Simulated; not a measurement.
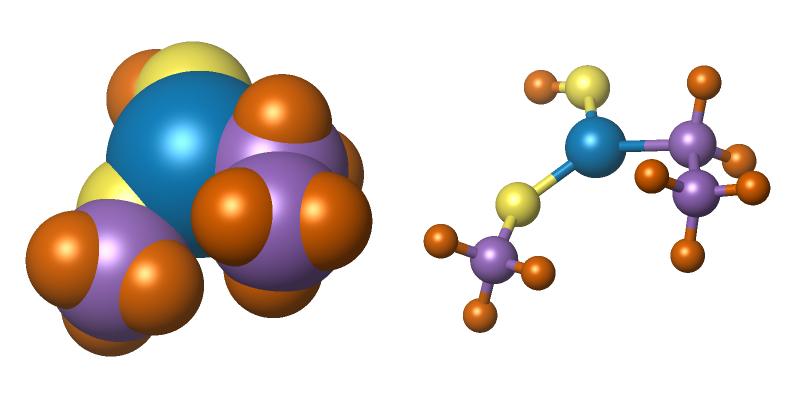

Two views of one molecule. Colours: carbon purple, aluminium blue, oxygen yellow, hydrogen orange.

The computed structure is the end point of a PBE-D4/def2-SVP optimisation. No frequency run is at hand to confirm it as a minimum.

**What is the molecular formula?**

C3H9AlO2, 15 atoms: 3 carbon, 9 hydrogen, 1 aluminium and 2 oxygen.

**Count the bonded pairs by element.**

8 C–H, 2 Al–O, 1 C–C, 1 C–Al, 1 C–O, 1 O–H.

Run time: the calculation behind this (15 atoms in its input) took 47 s (wall time) on 2 threads of AMD EPYC 7R13. The host was shared with other jobs. The program was a development build.
